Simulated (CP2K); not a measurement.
# SiNH4ClO (SMILES N[SiH](O)Cl) at PM6

Aim: the vertical ionisation energy of SiNH4ClO at PM6, from 2 runs. 

The calculation is run with CP2K 2026.2.

3 further runs of the same task are left out: 3 set aside as unsound or not needed.

### 1 The structure to begin with

The species is SiNH4ClO (8 atoms), meant as a singlet with charge 0. As SMILES, `N[SiH](O)Cl`. The shape is that of a PBE0-D4/def2-TZVP optimisation. This is one conformer, not always the lowest.

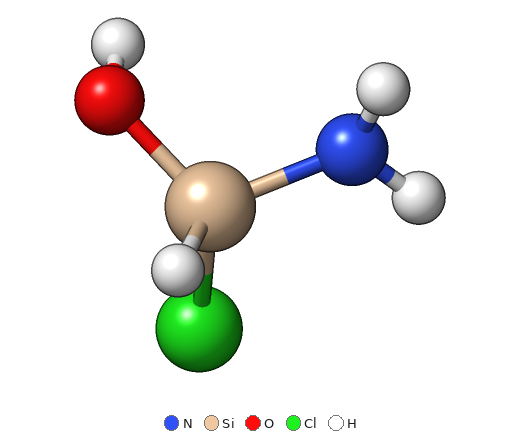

The structure, seen from a chosen angle (nitrogen blue, silicon light orange, oxygen red, chlorine green, hydrogen white).

### 2 A single-point energy at PM6

job.inp reads:

```
&force_eval
  method Quickstep
  &dft
    charge 0
    multiplicity 1
    &qs
      method PM6
      eps_default 1.0E-10
      &se
        &coulomb
          cutoff [angstrom] 50
          rc_range [angstrom] 0
        &end coulomb
        &exchange
          cutoff [angstrom] 50
          rc_range [angstrom] 0
        &end exchange
      &end se
    &end qs
    &poisson
      periodic NONE
      poisson_solver ANALYTIC
    &end poisson
    &scf
      scf_guess ATOMIC
      eps_scf 1.0E-06
      max_scf 50
      &ot ON
        minimizer CG
        preconditioner FULL_ALL
      &end ot
      &outer_scf
        eps_scf 1.0E-06
        max_scf 10
      &end outer_scf
    &end scf
    &print
      &moments
        periodic F
        reference COM
        max_moment 1
      &end moments
      &mo_cubes
        nlumo 1
        nhomo -1
        write_cube F
      &end mo_cubes
      &hirshfeld OFF
      &end hirshfeld
    &end print
  &end dft
  &subsys
    &cell
      abc [angstrom] 15.1 15.4 15.3
      periodic NONE
    &end cell
    &coord
      SCALED T
      N    0.42784437   0.55520779   0.47588889
      Si   0.51222848   0.48301299   0.48724183
      O    0.51400993   0.44177273   0.58542484
      Cl   0.48896358   0.39110390   0.39236601
      H    0.39689073   0.56250649   0.41813072
      H    0.42406291   0.60889610   0.51327451
      H    0.60310927   0.51570130   0.47460784
      H    0.45899007   0.41970130   0.60763399
    &end coord
  &end subsys
&end force_eval

&global
  project_name job
  run_type ENERGY
  print_level MEDIUM
&end global
```

On the command line:

```
$ OMP_NUM_THREADS=1 cp2k.psmp -i job.inp -o job.out
```

The log of the run, cut to the lines that bear on the results:

```text
CP2K| version string:                                       CP2K version 2026.2
[...]
 GLOBAL| Method name                                                        CP2K
[...]
 GLOBAL| Run type                                                         ENERGY
[...]
                             - Atoms:                                          8
[...]
                             - Spherical basis functions:                     30
[...]
 Number of electrons:                                                         26
[...]
     1 OT CG       0.15E+00    0.0     0.35095790       -27.7192551987 -2.77E+01
[...]
    40 OT CG       0.84E-01    0.0     0.00000095       -31.4774803994 -3.20E-11
  *** SCF run converged in    40 steps ***
  Core-core repulsion energy [eV]:                           1419.62913023899591
  Core Hamiltonian energy [eV]:                             -1405.86522686743638
  Two-electron integral energy [eV]:                        -1740.61941071587034
  Electronic energy [eV]:                                   -2276.17493222537178
  Total energy [eV]:                                         -856.54580198637564
  Atomic reference energy [eV]:                               850.88178955927697
  Heat of formation [kcal/mol]:                              -130.61523984419898
[...]
 SE_DIPOLE| Moment [Debye]          2.08560601      -2.10833308      -0.73459717
 SE_DIPOLE| Derivative [a.u.]       0.00000000       0.00000000       0.00000000
 *** WARNING in qs_scf_post_se.F:140 :: Printing of MO cube files not ***
 *** implemented for Semi-Empirical method.                           ***
 ENERGY| Total FORCE_EVAL ( QS ) energy [hartree]            -31.477480399439514
[...]
```

Run time: 0.54 s. Hardware: 1 thread of Arm Neoverse V2, shared host.

### 3 The doublet cation

qs.inp reads:

```
&GLOBAL
  PROJECT_NAME qs
  RUN_TYPE ENERGY
  PRINT_LEVEL MEDIUM
&END GLOBAL

&FORCE_EVAL
  METHOD QUICKSTEP
  &DFT
    CHARGE 1
    MULTIPLICITY 2
    UKS T
    &QS
      METHOD PM6
      EPS_DEFAULT 1.0E-10
      &SE
        &COULOMB
          CUTOFF [angstrom] 50
          RC_RANGE [angstrom] 0
        &END COULOMB
        &EXCHANGE
          CUTOFF [angstrom] 50
          RC_RANGE [angstrom] 0
        &END EXCHANGE
      &END SE
    &END QS
    &POISSON
      PERIODIC NONE
      POISSON_SOLVER ANALYTIC
    &END POISSON
    &SCF
      SCF_GUESS ATOMIC
      EPS_SCF 1.0E-06
      MAX_SCF 50
      &OT
        MINIMIZER CG
        PRECONDITIONER FULL_ALL
      &END OT
      &OUTER_SCF
        EPS_SCF 1.0E-06
        MAX_SCF 10
      &END OUTER_SCF
    &END SCF
    &PRINT
      &MOMENTS
        PERIODIC F
        REFERENCE COM
        MAX_MOMENT 1
      &END MOMENTS
      &MO_CUBES
        NLUMO 1
        NHOMO -1
        WRITE_CUBE F
      &END MO_CUBES
      &HIRSHFELD OFF
      &END HIRSHFELD
    &END PRINT
  &END DFT
  &SUBSYS
    &CELL
      ABC 15.1 15.4 15.3
      PERIODIC NONE
    &END CELL
    &COORD
      SCALED T
      N    0.42784437   0.55520779   0.47588889
      Si   0.51222848   0.48301299   0.48724183
      O    0.51400993   0.44177273   0.58542484
      Cl   0.48896358   0.39110390   0.39236601
      H    0.39689073   0.56250649   0.41813072
      H    0.42406291   0.60889610   0.51327451
      H    0.60310927   0.51570130   0.47460784
      H    0.45899007   0.41970130   0.60763399
    &END COORD
  &END SUBSYS
&END FORCE_EVAL
```

On the command line:

```
$ OMP_NUM_THREADS=1 cp2k.psmp -i qs.inp -o qs.out
```

The log of the run, cut to the lines that bear on the results:

```text
CP2K| version string:                                       CP2K version 2026.2
[...]
 GLOBAL| Method name                                                        CP2K
[...]
 GLOBAL| Run type                                                         ENERGY
[...]
                             - Atoms:                                          8
[...]
                             - Spherical basis functions:                     30
[...]
 Number of electrons:                                                         13
[...]
     1 OT CG       0.15E+00    0.0     0.18950644       -27.1452265332 -2.71E+01
[...]
     1 OT CG       0.15E+00    0.0     0.00000100       -31.1138172026 -1.59E-10
  *** SCF run converged in     1 steps ***
  Core-core repulsion energy [eV]:                           1419.62913023899591
  Core Hamiltonian energy [eV]:                             -1363.32576039202308
  Two-electron integral energy [eV]:                        -1805.90678597679448
  Electronic energy [eV]:                                   -2266.27915338042021
  Total energy [eV]:                                         -846.65002314142441
  Atomic reference energy [eV]:                               850.88178955927697
  Heat of formation [kcal/mol]:                                97.58685962410119
[...]
 SE_DIPOLE| Moment [Debye]          4.48035406      -6.83949074      -1.22755802
 SE_DIPOLE| Derivative [a.u.]       0.00000000       0.00000000       0.00000000
 *** WARNING in qs_scf_post_se.F:140 :: Printing of MO cube files not ***
 *** implemented for Semi-Empirical method.                           ***
 ENERGY| Total FORCE_EVAL ( QS ) energy [hartree]            -31.113817202554110
[...]
```

Run time: 1 s. Hardware: 1 thread of Arm Neoverse V2, shared host.

### 4 What came out

At PM6:

| quantity | value |
| --- | --- |
| singlet SiNH4ClO: total energy | -31.47748 Eh |
| singlet SiNH4ClO: dipole moment | 3.06 D |
| singlet SiNH4ClO: heat of formation | -130.6 kcal/mol |
| doublet cation: total energy | -31.11382 Eh |
| doublet cation: heat of formation | 97.6 kcal/mol |
| vertical ionisation energy (to the doublet cation) | 9.896 eV |

In words: The vertical ionisation energy comes to 9.90 eV (228 kcal/mol).
